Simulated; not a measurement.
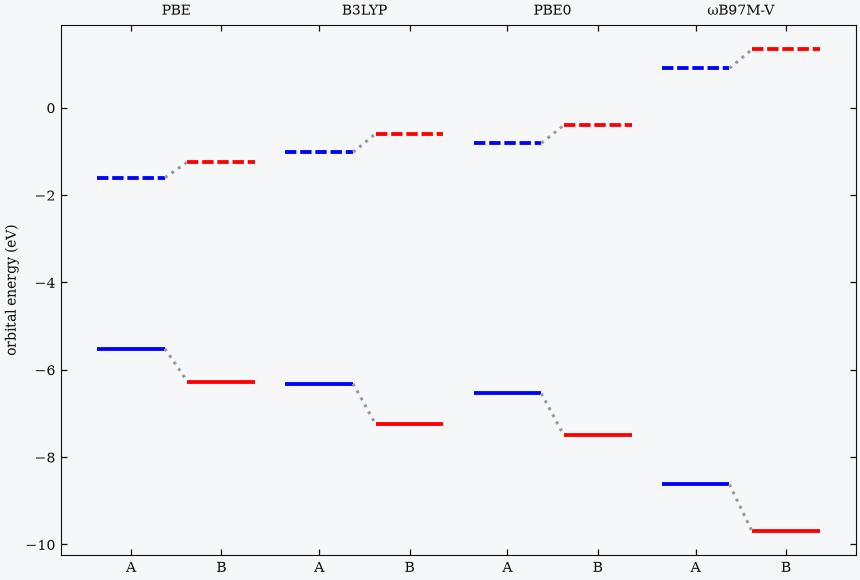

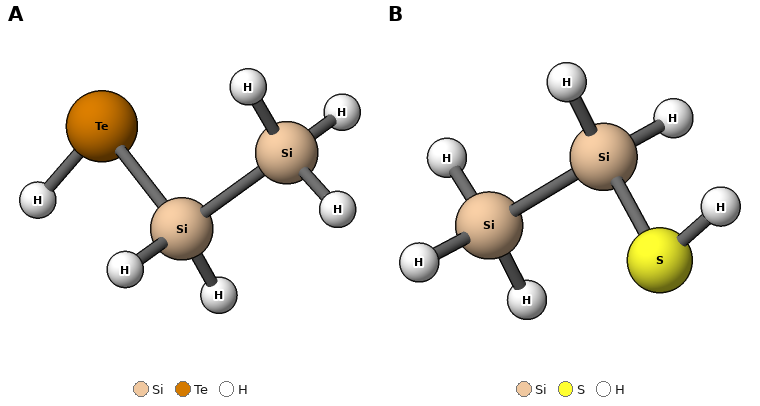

One change: A, Si₂H₆Te (SMILES [SiH3][SiH2][TeH]), becomes B, Si₂H₆S (SMILES [SiH3][SiH2]S). TeH on Si is replaced by SH. HOMO (solid) and LUMO (dashed) computed in def2-TZVPP at PBE0-D4/def2-TZVP geometries, both minima by their frequencies, gas phase. Empty levels above zero depend strongly on the basis.

What does the change do to HOMO and LUMO?

PBE: the HOMO falls by 0.76 eV, the LUMO rises by 0.36 eV, and the separation goes from 3.92 to 5.03 eV. B3LYP: the HOMO falls by 0.93 eV, the LUMO rises by 0.43 eV, and the separation goes from 5.30 to 6.66 eV. PBE0: the HOMO falls by 0.96 eV, the LUMO rises by 0.41 eV, and the separation goes from 5.73 to 7.10 eV. ωB97M-V: the HOMO falls by 1.08 eV, the LUMO rises by 0.43 eV, and the separation goes from 9.53 to 11.04 eV.

Do the functionals agree on the effect?

They agree on the direction for both levels; the HOMO shift lies between −1.08 and −0.76 eV and the LUMO shift between 0.36 and 0.43 eV, while the separations themselves differ by up to 6.0 eV between functionals.

Caveats: core potentials past krypton; spin-orbit coupling is left out, and with Te it can shift these values.
